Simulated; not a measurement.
Sn: single-point calculation

System: Sn (P6₃/mmc, 4 atoms in the cell).
Method: DFT, PBEsol, plane waves, PAW, no spin polarisation.

The structure was built on a prototype by a generator. The geometry comes from this level: r2SCAN. It belongs to a series of runs on one base structure; here: drawn settings. Figures and captions count atoms from 1; the log counts them from 0 in places.

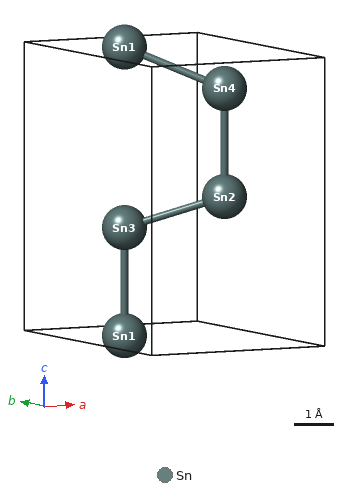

**Figure 1.** The structure (ball-and-stick view of the cell of the calculation, seen at an oblique angle; atoms are numbered from 1 in the order of the input). Near neighbours in the crystal (not all of them lie inside the picture): Sn has 4 Sn at 2.84 to 2.85 Å.

Input file:
```yaml
crystal:
  lattice:
    - [4.6349415818, 0.0, 0.0]
    - [-2.3174707909, 4.0139771549, 0.0]
    - [0.0, 0.0, 7.6138918563]
  atoms:
    - { symbol: Sn, position: [0.3333333333, 0.6666666667, 0.0002405546] }
    - { symbol: Sn, position: [0.6666666667, 0.3333333333, 0.5002405546] }
    - { symbol: Sn, position: [0.3333333333, 0.6666666667, 0.3747594454] }
    - { symbol: Sn, position: [0.6666666667, 0.3333333333, 0.8747594454] }
kpoints:
  mp_grid: { grid: [6, 6, 4] }
hamiltonian:
  xc: pbesol
scf:
  occupations: { method: fermi_dirac, width: 0.02 }
output:
  optics:
    e_range: [0, 10]
    de: 0.05
    sigma: 0.4
    scissors: 0
    scheme: gaussian
    drude_damping: 0.2
    bands: scf
```

Machine: 4 threads of Arm Neoverse V1, 24 GiB of memory available, shared host.

Command:
```bash
dft run input.yaml --threads 4 --pin off --max-ram 3686MiB --backend cpu --events-out ev --progress --plain --runs-dir out
```

What the program printed:
```
Engine: dft, aarch64-unknown-linux-gnu
Pseudopotentials: kind: paw
Pseudopotential: Sn, paw, valence charge 14, recommended cutoff 420 eV (normal), Sn.paw
Functional definition: PBEsol
  exchange = pbesol_x
  correlation = pbesol_c
Crystal: 4 atoms, lattice volume = 141.653 Å³
Basis set: ecut = 420 eV, 2779 PW (Γ)
Bands: 34, of which v1, the nominal top of the filled ones, is band 28 counted from 1 (27 counted from 0)
Symmetry: 24 space group operations
Space group: P63/mmc (ITA 194), of the structure as read, at distance tolerance 5.2e-5 Å
k-points: 21 of 144
Non-local potential: Sn, projectors of the file, l = 0: 2, l = 1: 2, l = 2: 2, l = 3: 2
PAW form: soft (Blöchl's): semilocal exchange-correlation on the pseudo side does not see the compensation charge
PAW frozen core: Sn, regenerated for the run's functional, and the local potential with it (the file was generated under x = pbe(κ = 0.804, μ = 0.2195149727645171), c = pbe(β = 0.06672455060314922))
PAW one-centre angular grid: Sn, 590 points (default); XC on 64 Gauss nodes
Initial density: superposition of atomic densities (neutral atoms: chi_scale 0, normalization atom), corrected by the library's trained network
Initial wavefunctions: pseudopotential atomic-orbital guess
Functional: x = pbesol(κ = 0.804, μ = 0.12345679012345678), c = pbesol(β = 0.046)
SCF iter   1: F=—  HF=-23798.932868 eV  |F-HF|=—  |Δ(HF+E_count)|=         —  Δρ=2.59e-3  dr2=9.04e-3  ethr=1.77e-3  ⟨swp⟩=7.5  Hψ=3280  notcnv=0
preconditioner: auto → LDOS  [insulator: Δε(μ)=0.113 eV  Ē_g=19.206 eV  σ=0.020 eV  W_gap=0.75  n_scr=34 (ndim 8)  ℏωp=23.3 eV  f_vac=0.098  D(μ)=0.55/eV (n_scr^D=2)  ε∞_Penn≈2.5  β→1.0]
SCF iter   2: F=—  HF=-23798.930278 eV  |F-HF|=—  |Δ(HF+E_count)|=   2.59e-3  Δρ=1.82e-3  dr2=4.55e-3  ethr=1.61e-5  ⟨swp⟩=3.0  Hψ=1673  notcnv=0  defer=24
SCF iter   3: F=—  HF=-23798.927424 eV  |F-HF|=—  |Δ(HF+E_count)|=   2.85e-3  Δρ=2.41e-4  dr2=7.37e-5  ethr=8.12e-6  ⟨swp⟩=2.1  Hψ=1382  notcnv=0  defer=24
SCF iter   4: F=—  HF=-23798.927424 eV  |F-HF|=—  |Δ(HF+E_count)|=   1.86e-7  Δρ=5.11e-5  dr2=4.15e-6  ethr=1.32e-7  ⟨swp⟩=2.0  Hψ=1278  notcnv=0  defer=24
SCF iter   5: F=—  HF=-23798.927425 eV  |F-HF|=—  |Δ(HF+E_count)|=   7.32e-7  Δρ=1.24e-5  dr2=2.02e-7  ethr=7.41e-9  ⟨swp⟩=2.0  Hψ=1278  notcnv=0  defer=24
SCF iter   6: F=—  HF=-23798.927425 eV  |F-HF|=—  |Δ(HF+E_count)|=   7.55e-8  Δρ=1.65e-6  dr2=3.15e-9  ethr=3.60e-10  ⟨swp⟩=2.0  Hψ=1279  notcnv=0  defer=24
SCF iter   7: F=—  HF=-23798.927425 eV  |F-HF|=—  |Δ(HF+E_count)|=   5.74e-9  Δρ=2.27e-7  dr2=7.74e-11  ethr=5.62e-12  ⟨swp⟩=2.1  Hψ=1281  notcnv=0  defer=24
SCF iter   8: F=-23798.927425 eV  HF=-23798.927425 eV  |F-HF|=1.46e-11  |Δ(HF+E_count)|=  1.16e-10  Δρ=1.84e-8  dr2=6.14e-13  ethr=1.00e-12  ⟨swp⟩=7.6  Hψ=2000  notcnv=0
SCF 1 converged in 8 iterations: F = -23798.927425 eV  dr2 = 6.14e-13
  greatest PAW one-centre occupation: 0.991 electrons in one spin orbital (limit 2), on the Sn atom at site 3 (counted from 0), in its partial waves of l = 2
```

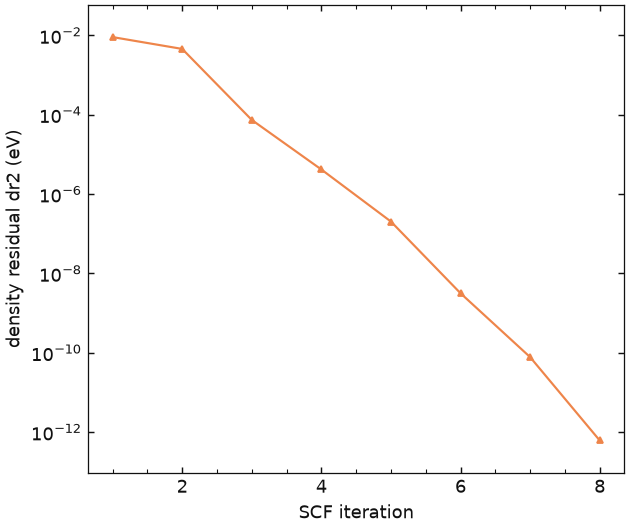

**Figure 2.** Convergence of the self-consistent field: density residual dr2 against the SCF iteration. The residual falls at every step.

```
Optics k sum: 0 of 21 k-points
Optics k sum: 2 of 21 k-points
Optics k sum: 3 of 21 k-points
Optics k sum: 4 of 21 k-points
Optics k sum: 5 of 21 k-points
Optics k sum: 6 of 21 k-points
Optics k sum: 7 of 21 k-points
Optics k sum: 8 of 21 k-points
Optics k sum: 9 of 21 k-points
Optics k sum: 10 of 21 k-points
Optics k sum: 11 of 21 k-points
Optics k sum: 12 of 21 k-points
Optics k sum: 13 of 21 k-points
Optics k sum: 14 of 21 k-points
Optics k sum: 15 of 21 k-points
Optics k sum: 16 of 21 k-points
Optics k sum: 17 of 21 k-points
Optics k sum: 18 of 21 k-points
Optics k sum: 19 of 21 k-points
Optics k sum: 20 of 21 k-points
Optics k sum: 21 of 21 k-points
Optics k sum: 0 of 21 k-points
Optics k sum: 2 of 21 k-points
Optics k sum: 3 of 21 k-points
Optics k sum: 4 of 21 k-points
Optics k sum: 5 of 21 k-points
Optics k sum: 6 of 21 k-points
Optics k sum: 7 of 21 k-points
Optics k sum: 8 of 21 k-points
Optics k sum: 9 of 21 k-points
Optics k sum: 10 of 21 k-points
Optics k sum: 11 of 21 k-points
Optics k sum: 12 of 21 k-points
Optics k sum: 13 of 21 k-points
Optics k sum: 14 of 21 k-points
Optics k sum: 15 of 21 k-points
Optics k sum: 16 of 21 k-points
Optics k sum: 17 of 21 k-points
Optics k sum: 18 of 21 k-points
Optics k sum: 19 of 21 k-points
Optics k sum: 20 of 21 k-points
Optics k sum: 21 of 21 k-points
Optics k sum: 0 of 21 k-points
Optics k sum: 2 of 21 k-points
Optics k sum: 3 of 21 k-points
Optics k sum: 4 of 21 k-points
Optics k sum: 5 of 21 k-points
Optics k sum: 6 of 21 k-points
Optics k sum: 7 of 21 k-points
Optics k sum: 8 of 21 k-points
Optics k sum: 9 of 21 k-points
Optics k sum: 10 of 21 k-points
Optics k sum: 11 of 21 k-points
Optics k sum: 12 of 21 k-points
Optics k sum: 13 of 21 k-points
Optics k sum: 14 of 21 k-points
Optics k sum: 15 of 21 k-points
Optics k sum: 16 of 21 k-points
Optics k sum: 17 of 21 k-points
Optics k sum: 18 of 21 k-points
Optics k sum: 19 of 21 k-points
Optics k sum: 20 of 21 k-points
Optics k sum: 21 of 21 k-points
Optics k sum: 0 of 21 k-points
Optics k sum: 2 of 21 k-points
Optics k sum: 3 of 21 k-points
Optics k sum: 4 of 21 k-points
Optics k sum: 5 of 21 k-points
Optics k sum: 6 of 21 k-points
Optics k sum: 7 of 21 k-points
Optics k sum: 8 of 21 k-points
Optics k sum: 9 of 21 k-points
Optics k sum: 10 of 21 k-points
Optics k sum: 11 of 21 k-points
Optics k sum: 12 of 21 k-points
Optics k sum: 13 of 21 k-points
Optics k sum: 14 of 21 k-points
Optics k sum: 15 of 21 k-points
Optics k sum: 16 of 21 k-points
Optics k sum: 17 of 21 k-points
Optics k sum: 18 of 21 k-points
Optics k sum: 19 of 21 k-points
Optics k sum: 20 of 21 k-points
Optics k sum: 21 of 21 k-points
SCF converged after 8 iterations
Free energy (F): -23798.927425 eV
Harris-Foulkes:  -23798.927425 eV  (|F-HF|=1.46e-11)
Internal energy: -23798.926701 eV  (E = F + TS)
E sigma→0 (E₀):  -23798.927063 eV
Entropy (-TS):   -0.000724 eV (-0.181 meV/atom)
Fermi energy:    7.160913 eV
--- Per-component energies (eV) ---
  E_band       = -523.458868
  E_kinetic    = 749.418525
  E_local      = -4711.108780  (includes V_loc(G=0)·N_el)
  E_nonlocal   = -120.911706
  E_hartree    = 2685.981824
  E_xc         = -1514.285475
  E_vxc        = -384.720703  (∫ρ·V_xc dr)
  E_paw        = -16265.977187  (= ΣΔE_a)
  E_vpaw       = -1428.099896  (= ΣTr[D̂ρ^β])
  E_aug_tail   = -0.000002  (compensation charges beyond the density's cutoff)
  E_ewald      = -4623.183260
  E_core_change = 1.139359  (= ΣΔE_core)
  E_smearing   = -0.000724  (= −TS)
  E_closure    = -0.000000  (closes the sum)
  Σ components = -23798.927425   (vs F -23798.927425, Δ=0.00e0)
--- Band table (eV; the first three rows and the last of 21) ---
  k-point 0: bands = ["-14.3684", "-14.3684", "-14.3224", "-14.3182", "-14.3182", "-14.3004", "-14.2754", "-14.2754", "-14.2065", "-14.2065", "-14.0469", "-14.0469", "-14.0198", "-13.9921", "-13.9921", "-13.9920", "-13.9775", "-13.9775", "-13.9303", "-13.9303", "-3.1708", "-1.6151", "1.0414", "6.1331", "6.1331", "6.3664", "6.9333", "7.2360", "7.4275", "7.4275", "9.2055", "9.2055", "9.5923", "11.0195"]
  k-point 1: bands = ["-14.3629", "-14.3629", "-14.3293", "-14.3293", "-14.3187", "-14.3030", "-14.2630", "-14.2630", "-14.2167", "-14.2167", "-14.0387", "-14.0387", "-14.0163", "-14.0031", "-14.0031", "-13.9966", "-13.9661", "-13.9661", "-13.9355", "-13.9355", "-3.0250", "-2.0001", "1.7198", "4.9266", "6.2668", "6.2668", "7.0917", "7.1379", "7.1379", "7.9353", "9.5086", "9.5086", "9.8948", "10.7158"]
  k-point 2: bands = ["-14.3480", "-14.3480", "-14.3480", "-14.3480", "-14.3103", "-14.3103", "-14.2394", "-14.2394", "-14.2394", "-14.2394", "-14.0210", "-14.0210", "-14.0210", "-14.0210", "-14.0070", "-14.0070", "-13.9493", "-13.9493", "-13.9493", "-13.9493", "-2.6045", "-2.6045", "3.1790", "3.1790", "6.6395", "6.6395", "6.6395", "6.6395", "7.5349", "7.5349", "10.1056", "10.1056", "10.1056", "10.1056"]
  k-point 20: bands = ["-14.3906", "-14.3906", "-14.3635", "-14.3635", "-14.2655", "-14.2655", "-14.1796", "-14.1796", "-14.1490", "-14.1490", "-14.1261", "-14.1261", "-14.0788", "-14.0788", "-14.0373", "-14.0373", "-13.9314", "-13.9314", "-13.9002", "-13.9002", "-0.8317", "-0.8317", "0.4706", "0.4706", "4.0636", "4.0636", "5.7141", "5.7141", "8.2475", "8.2475", "10.8093", "10.8093", "11.8433", "11.8433"]
```

Results in brief:

| quantity | value |
| --- | --- |
| outcome | converged |
| space group (tolerance 0.01 Å) | P6₃/mmc (194) |
| electrons treated | 56 |
| free energy | −23798.9274 eV |
| Fermi energy | 7.161 eV |
| band gap | none (metallic) |
| wall time | 60 s (CPU time 3.5 min) |
| peak memory | 0.71 GiB |

Remarks:

Settings chosen away from the usual ones: drawn settings. Warnings of the run: the optical spectrum is taken on partly filled bands.
